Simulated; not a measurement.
# Na2Pd: a closer look at a trial structure

Aim: for this structure of Na2Pd, see whether it has a gap, which orbitals make up the states near it and how charge is shared, tighten the relaxation, compute its phonons and see how the gap depends on the functional.

Method: DFT PBE, scalar-relativistic, plane waves, PAW, unless a step names another level.

3 further runs of the same task are left out: 1 that didn't finish, 2 set aside as unsound or not needed.

## Step 1: The system as given

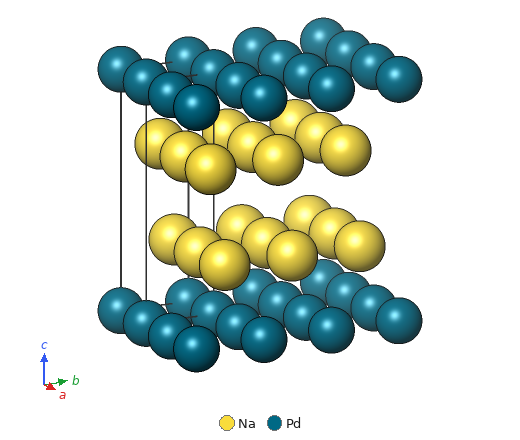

The starting structure, seen slightly off an axis (sodium yellow, palladium blue). 3×3×1 cells are drawn. Atoms on the faces are drawn again on the opposite ones.

As a file:

```xyz
3
Lattice="3.1308 0.0000 0.0000 -1.5654 2.7114 0.0000 0.0000 0.0000 7.9654" Properties=species:S:1:pos:R:3 pbc="T T T"
Na    0.0000    1.8076    2.2812
Na    1.5654    0.9038    5.6843
Pd    0.0000    0.0000    0.0000
```

It is the end of an earlier relaxation with the same method, from a generated guess; it is a trial structure. At a tolerance of 0.05 Å it has space group P-3m1 (No. 164); it has 22.54 Å³/atom, an uncorrected energy of +0.04 eV/atom over the elements.

## Step 2: Electronic structure at the relaxed geometry

Input file input.yaml:

```yaml
crystal:
  lattice:
    - [3.1308389947, 0.0, 0.0]
    - [-1.5654194974, 2.7113861046, 0.0]
    - [0.0, 0.0, 7.9654484]
  atoms:
    - { symbol: Na, position: [0.3333333333, 0.6666666667, 0.286386] }
    - { symbol: Na, position: [0.6666666667, 0.3333333333, 0.713614] }
    - { symbol: Pd, position: [0.0, 0.0, 0.0] }
basis:
  ecutwfc: 420
kpoints:
  mp_grid: { grid: [18, 18, 6] }
  band_path:
    path:
      - [[0.0, 0.0, 0.0], [0.5, 0.0, 0.0], [0.33333333, 0.33333333, 0.0], [0.0, 0.0, 0.0], [0.0, 0.0, 0.5], [0.5, 0.0, 0.5], [0.33333333, 0.33333333, 0.5], [0.0, 0.0, 0.5]]
      - [[0.5, 0.0, 0.5], [0.5, 0.0, 0.0]]
      - [[0.33333333, 0.33333333, 0.5], [0.33333333, 0.33333333, 0.0]]
    npoints: 14
hamiltonian:
  xc: pbe
scf:
  occupations: { method: gaussian, width: 0.1 }
  n_extra_bands: 7
output:
  forces: true
  stress: true
  eigenvalues: true
  populations: true
  dos: { projected: true, de: 0.02, nscf_kmesh: { grid: [22, 22, 8] } }
  bader: true
  write_density: true
  write_potential: true
  elf: true
  volumetric_format: npy
```

Command:

```sh
dft run input.yaml --threads 1 --pin off --max-ram 3072MiB --backend cpu --events-out ev --progress --plain --runs-dir out
```

Output:

```text
Warning: RAYON_NUM_THREADS=1 ignored (pool sized by the plan → 1); use --threads N
scf.n_extra_bands = 7 over 18 filled bands (N_el = 36.0): the run solves 25 bands
Engine: dft, aarch64-unknown-linux-gnu
Pseudopotentials: kind: paw
Pseudopotential: Na, paw, valence charge 9, recommended cutoff 420 eV (normal), Na.paw
Pseudopotential: Pd, paw, valence charge 18, recommended cutoff 420 eV (normal), Pd.paw
Functional definition: PBE
  parameter kappa = 0.804
  parameter beta = 0.06672455060314922
  exchange = pbe_x(kappa = kappa, mu = beta*pi^2/3)
  correlation = pbe_c(beta = beta)
Crystal: 3 atoms, lattice volume = 67.618 Å³
Basis set: ecut = 420 eV, 1299 PW (Γ), exchange–correlation on 48×48×108 points (8 copies of the dense FFT grid, shifted against one another)
Bands: 25, of which v1, the nominal top of the filled ones, is band 18 counted from 1 (17 counted from 0)
Symmetry: 12 space group operations
Space group: P-3m1 (ITA 164), of the structure as read, at distance tolerance 4.1e-5 Å
k-points: 202 of 1944
Non-local potential: Na, projectors of the file, l = 0: 3, l = 1: 2, l = 2: 1
Non-local potential: Pd, projectors of the file, l = 0: 2, l = 1: 2, l = 2: 2, l = 3: 1
PAW form: soft (Blöchl's): semilocal exchange-correlation on the pseudo side does not see the compensation charge
PAW one-centre angular grid: Na, 110 points (default); XC on 64 Gauss nodes
PAW one-centre angular grid: Pd, 590 points (default); XC on 64 Gauss nodes
Initial density: superposition of atomic densities (neutral atoms: chi_scale 0, normalization atom), corrected by the library's trained network
Initial wavefunctions: pseudopotential atomic-orbital guess
Functional: x = pbe(κ = 0.804, μ = 0.2195149727645171), c = pbe(β = 0.06672455060314922)
SCF iter   1: F=—  HF=-9945.568570 eV  |F-HF|=—  |Δ(HF+E_count)|=         —  Δρ=6.42e-3  dr2=4.28e-2  ethr=1.77e-3  ⟨swp⟩=5.3  Hψ=21053  notcnv=0  defer=137
preconditioner: auto → Kerker (q_TF=auto, 2.456 Å⁻¹)  [metal: Δε(μ)=0.047 eV  Ē_g=7.706 eV  σ=0.100 eV  W_gap=0.25  n_scr=24 (ndim 8)  ℏωp=15.6 eV  f_vac=0.000  D(μ)=1.15/eV (n_scr^D=4)]
SCF iter   2: F=—  HF=-9945.564776 eV  |F-HF|=—  |Δ(HF+E_count)|=   3.79e-3  Δρ=2.76e-3  dr2=1.10e-2  ethr=1.19e-4  ⟨swp⟩=1.0  Hψ=6671  notcnv=0  defer=137
SCF iter   3: F=—  HF=-9945.563626 eV  |F-HF|=—  |Δ(HF+E_count)|=   1.15e-3  Δρ=6.36e-4  dr2=1.40e-3  ethr=3.05e-5  ⟨swp⟩=1.0  Hψ=4680  notcnv=0  defer=137
SCF iter   4: F=—  HF=-9945.563492 eV  |F-HF|=—  |Δ(HF+E_count)|=   1.34e-4  Δρ=2.03e-4  dr2=1.34e-4  ethr=3.89e-6  ⟨swp⟩=1.1  Hψ=4701  notcnv=0  defer=137
SCF iter   5: F=—  HF=-9945.563468 eV  |F-HF|=—  |Δ(HF+E_count)|=   2.42e-5  Δρ=6.35e-5  dr2=1.25e-5  ethr=3.72e-7  ⟨swp⟩=1.0  Hψ=4678  notcnv=0  defer=137
SCF iter   6: F=—  HF=-9945.563425 eV  |F-HF|=—  |Δ(HF+E_count)|=   4.30e-5  Δρ=2.48e-5  dr2=4.85e-7  ethr=3.46e-8  ⟨swp⟩=1.3  Hψ=5187  notcnv=0  defer=137
SCF iter   7: F=-9945.563425 eV  HF=-9945.563425 eV  |F-HF|=1.29e-8  |Δ(HF+E_count)|=   2.61e-8  Δρ=9.25e-6  dr2=6.58e-8  ethr=2.78e-10  ⟨swp⟩=11.4  Hψ=32351  notcnv=0
SCF 1 converged in 7 iterations: F = -9945.563425 eV  dr2 = 6.58e-8
NSCF: frozen V_eff on 129 k-points
NSCF: frozen V_eff on 380 k-points
SCF converged after 7 iterations
Free energy (F): -9945.563425 eV
Harris-Foulkes:  -9945.563425 eV  (|F-HF|=1.29e-8)
Internal energy: -9945.557459 eV  (E = F + TS)
E sigma→0 (E₀):  -9945.560442 eV
Entropy (-TS):   -0.005966 eV (-1.989 meV/atom)
Fermi energy:    6.650991 eV
--- Per-component energies (eV) ---
  E_band       = -747.992741
  E_kinetic    = 756.905110
  E_local      = -6289.586857  (includes V_loc(G=0)·N_el)
  E_nonlocal   = 449.046380
  E_hartree    = 2528.620157
  E_xc         = -245.813361
  E_vxc        = -310.574863  (∫ρ·V_xc dr)
  E_paw        = -4277.709900  (= ΣΔE_a)
  E_vpaw       = -411.023660  (= ΣTr[D̂ρ^β])
  E_aug_tail   = 0.000160  (compensation charges beyond the density's cutoff)
  E_ewald      = -2867.019148
  E_smearing   = -0.005966  (= −TS)
  E_closure    = -0.000000  (closes the sum)
  Σ components = -9945.563425   (vs F -9945.563425, Δ=0.00e0)
--- Forces (eV/Å), atoms counted from 1 ---
  atom   1  Na     0.00000000    -0.00000000     0.00300978
  atom   2  Na    -0.00000000     0.00000000    -0.00300978
  atom   3  Pd     0.00000000     0.00000000     0.00000000
  max |Σ_I F_I| component: 8.67e-19 eV/Å
--- Stress (GPa, compression-positive) ---
        0.006962      -0.000000       0.000000
       -0.000000       0.006962       0.000000
        0.000000       0.000000      -0.023610
  P = ⅓ Tr σ = -0.0032 GPa (-0.032 kbar)
--- Band table (eV; the first three rows and the last of 202) ---
  k-point 0: bands = ["-76.7334", "-45.8881", "-45.8878", "-42.5179", "-42.4304", "-42.4304", "-17.7863", "-17.7657", "-17.7653", "-17.7653", "-17.7643", "-17.7643", "2.0558", "3.6552", "4.9046", "4.9046", "5.1231", "5.3307", "5.5933", "5.5933", "11.6315", "13.2777", "20.9000", "20.9000", "21.0388"]
  k-point 1: bands = ["-76.7334", "-45.8882", "-45.8877", "-42.5179", "-42.4304", "-42.4304", "-17.7856", "-17.7664", "-17.7653", "-17.7653", "-17.7644", "-17.7644", "2.1002", "3.6296", "4.5478", "4.9046", "4.9046", "5.5933", "5.5933", "6.0717", "10.8378", "14.1310", "20.5762", "20.9525", "20.9525"]
  k-point 2: bands = ["-76.7334", "-45.8884", "-45.8875", "-42.5179", "-42.4304", "-42.4304", "-17.7840", "-17.7680", "-17.7652", "-17.7652", "-17.7645", "-17.7645", "2.2058", "3.5328", "4.1392", "4.9046", "4.9046", "5.5933", "5.5933", "6.9939", "9.6737", "15.4344", "19.4577", "21.0933", "21.0933"]
  k-point 201: bands = ["-76.7271", "-45.8723", "-45.8723", "-42.5086", "-42.4818", "-42.4818", "-17.8726", "-17.8707", "-17.8707", "-17.8707", "-17.7474", "-17.7474", "4.5612", "4.5612", "4.7860", "4.7860", "4.9588", "9.4814", "10.1518", "10.1850", "10.1850", "11.3585", "11.3585", "13.3937", "14.7108"]
--- Löwdin populations: 3 sites ---
  site symbol       q [e]
     0     Na      8.9342
     1     Na      8.9342
     2     Pd     17.6726
  spilling = 0.012750 (of n_electrons = 36.000000)
--- Bader charges: 3 sites ---
  site symbol  charge [e]  shift [e] shared [e]
     0     Na      0.4453     0.0000     0.4341
     1     Na      0.4453     0.0000     0.4341
     2     Pd     -0.8681     0.0000    -0.8681
  maxima off the nuclei: 2, with 0.0224 electrons
  on the straight line to a nucleus their density falls by 7.1e-5 of itself; PAW files or a low cutoff
  can make one that falls by little (a run on other files and one at a higher cutoff tell): if they did, read the shared
  charge, to which what the maxima have on the atom's side is counted
  estimated error of the sums over rays = 2.4e-4 e
```

Wall time 57 s (1 thread of Arm Neoverse V1, shared host); peak memory 0.63 GiB.

By site:

| atom | Löwdin electrons | Bader charge (e) | Bader volume (Å³) |
| --- | --- | --- | --- |
| Na1 | 8.93 | +0.45 | 17.9 |
| Na2 | 8.93 | +0.45 | 17.9 |
| Pd3 | 17.67 | -0.87 | 31.2 |

The Löwdin counts miss 0.46 of the 36 electrons, which the atomic orbitals do not span, so they are no charges.

bands.tsv at the labelled points (eV, zero at the Fermi level; the bands nearest the Fermi level):

```
point  band 14  band 15  band 16  band 17  band 18  band 19  band 20  band 21
    Γ    -3.00    -1.75    -1.75    -1.53    -1.32    -1.06    -1.06     4.98
    M    -2.58    -1.79    -1.33    -0.32     0.94     1.84     2.92     3.24
    K    -2.09    -1.87    -1.87    -1.70     2.86     3.31     3.31     4.08
    Γ    -3.00    -1.75    -1.75    -1.53    -1.32    -1.06    -1.06     4.98
    A    -3.21    -2.63    -1.75    -1.75    -1.06    -1.06     0.98     2.29
    L    -2.59    -1.77    -1.33    -0.32     1.15     1.64     2.34     2.97
    H    -2.09    -1.86    -1.86    -1.69     2.83     3.50     3.53     3.53
    A    -3.21    -2.63    -1.75    -1.75    -1.06    -1.06     0.98     2.29
    L    -2.59    -1.77    -1.33    -0.32     1.15     1.64     2.34     2.97
    M    -2.58    -1.79    -1.33    -0.32     0.94     1.84     2.92     3.24
    H    -2.09    -1.86    -1.86    -1.69     2.83     3.50     3.53     3.53
    K    -2.09    -1.87    -1.87    -1.70     2.86     3.31     3.31     4.08
```

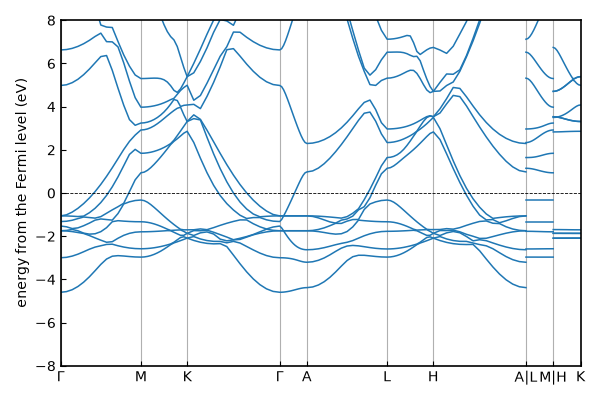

Bands along the path. Deeper bands lie below the window drawn.

Counts of states by energy window (eV from the Fermi level), total and by projection:

```csv
from,to,total,Na 3s,Pd 4d
-4,-3,0.41,0.31,0.04
-3,-2,4.33,0.61,3.62
-2,-1,5.46,0.34,4.97
-1,0,1.63,0.44,1.01
0,1,1.06,0.57,0.18
1,2,1.15,0.49,0.07
2,3,1.06,0.24,0.03
3,4,1.40,0.21,0.02
4,5,1.22,0.08,0.01
5,6,1.44,0.08,0.01
```

A further 24 or so states lie below the table's range.

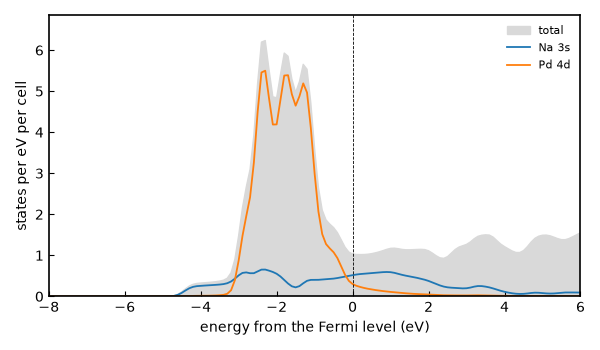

Total and projected density of states, smoothed over about 0.40 eV.

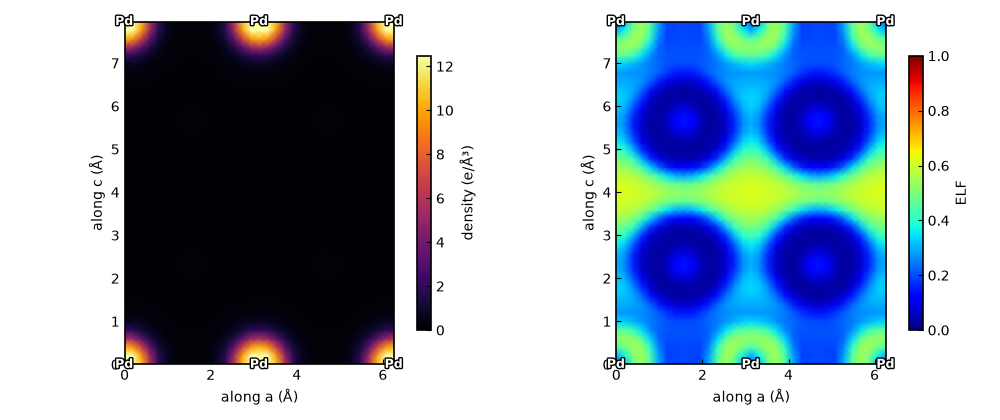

Density (left) and ELF (right) in a lattice plane of the grid's cell (edges 3.13 and 7.97 Å, at 0.000 of the third edge), which holds Pd. Only atoms in the plane are labelled; the density scale stops at 12.48 e/Å³. Both are smooth fields of the valence electrons: close to the nuclei they are not physical.

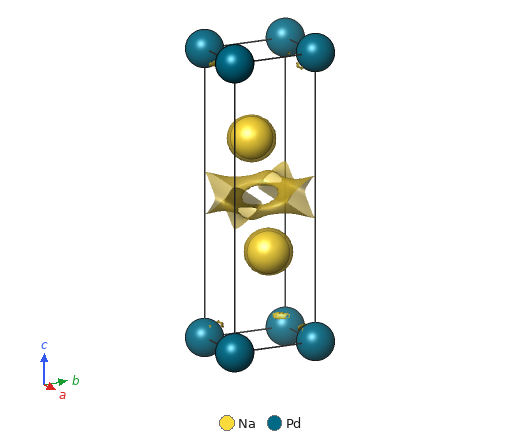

Surface of ELF = 0.55, drawn in one cell.

The highest ELF values outside the cores: 0.61 between the atoms, 2.5 Å from Na.

## Step 3: Changed: mp_grid.grid [6, 6, 2]

Input file input.yaml:

```yaml
crystal:
  lattice:
    - [3.1308389947, 0.0, 0.0]
    - [-1.5654194974, 2.7113861046, 0.0]
    - [0.0, 0.0, 7.9654484]
  atoms:
    - { symbol: Na, position: [0.3333333333, 0.6666666667, 0.286386] }
    - { symbol: Na, position: [0.6666666667, 0.3333333333, 0.713614] }
    - { symbol: Pd, position: [0.0, 0.0, 0.0] }
basis:
  ecutwfc: 420
kpoints:
  mp_grid: { grid: [6, 6, 2] }
hamiltonian:
  xc: pbe
scf:
  occupations: { method: gaussian, width: 0.1 }
output:
  forces: true
  eigenvalues: true
  stress: true
```

Command:

```sh
dft run input.yaml --threads 1 --pin off --max-ram 3072MiB --backend cpu --events-out ev --progress --plain --runs-dir out
```

Output, cut to the lines that bear on the results:

```text
Warning: RAYON_NUM_THREADS=1 ignored (pool sized by the plan → 1); use --threads N
[...]
[... 4 set-up lines as earlier in the session ...]
[...]
Crystal: 3 atoms, lattice volume = 67.618 Å³
[...]
Fermi energy:    6.573340 eV
[...]
--- Forces (eV/Å), atoms counted from 1 ---
  atom   1  Na     0.00000000    -0.00000000    -0.05993969
  atom   2  Na    -0.00000000     0.00000000     0.05993969
  atom   3  Pd    -0.00000000    -0.00000000     0.00000000
[...]
--- Stress (GPa, compression-positive) ---
       -0.125758      -0.000000       0.000000
       -0.000000      -0.125758       0.000000
        0.000000       0.000000       0.164962
  P = ⅓ Tr σ = -0.0289 GPa (-0.289 kbar)
--- Band table (eV; the first three rows and the last of 14) ---
[... band rows left out ...]
[...]
```

Run time: 1.3 s. Hardware: 1 thread of Arm Neoverse V1, shared host; peak memory 0.29 GiB.

| run | ending | energy change | pressure (GPa) | gap (eV) | force (eV/Å) | cycles | time |
| --- | --- | --- | --- | --- | --- | --- | --- |
| step 2 | converged | 0 | 0.0 | 0.00 | 0.00 | 7 | 57 s |
| variant | converged | -23.3 meV/atom | 0.0 | 0.00 | 0.06 | 7 | 1.3 s |

Changing the k-point mesh moves the energy by -23.3 meV/atom, and the largest force goes from 0.00 to 0.06 eV/Å. Sampling errors of the energy have no fixed sign. These settings are too coarse to quote as the system's properties.

(Continued in part 2 of 3.)
